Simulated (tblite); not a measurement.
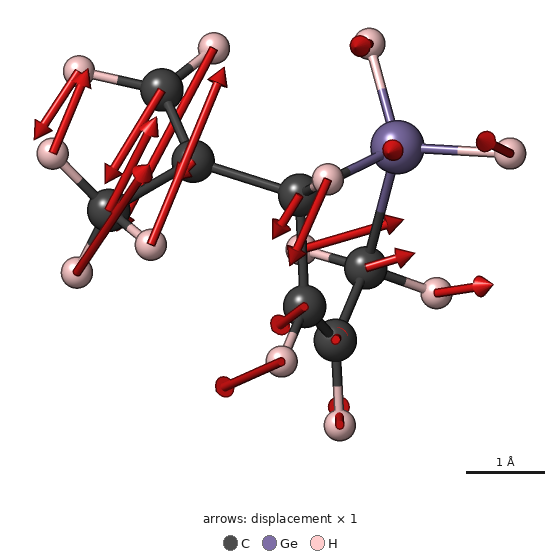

This is a relaxation of C7H12Ge. The starting structure is drawn; red arrows show the displacements, at their true length. The two geometries are superimposed by the best rigid fit.

Style: ball-and-stick. Shown at a tilt.

The calculation used GFN2-xTB geometry optimisation, gas phase (tblite 0.8.0). 

### Describe the change and its energy.

An H atom moves most after the best rigid fit: 2.70 Å. By element the largest moves are H 2.70 Å, C 1.45 Å, Ge 0.48 Å. Some distances before and after: C–H 1.139 → 1.081 Å, C–C 1.272 → 1.322 Å, C–Ge 1.962 → 2.007 Å, Ge–H 1.548 → 1.511 Å. Among the angles between lasting bonds that change: H–Ge–H 114.2° → 106.8°, C–C–C 115.8° → 122.7°, H–C–H 115.4° → 108.8°. Among other motions, torsion angles change about C–C by about 100°, C–C by about 35°, C–Ge by about 30°. Over 184 geometry steps the energy falls by 72.8 kJ/mol. The run took 3.7 s on 1 thread of AMD EPYC (shared host).
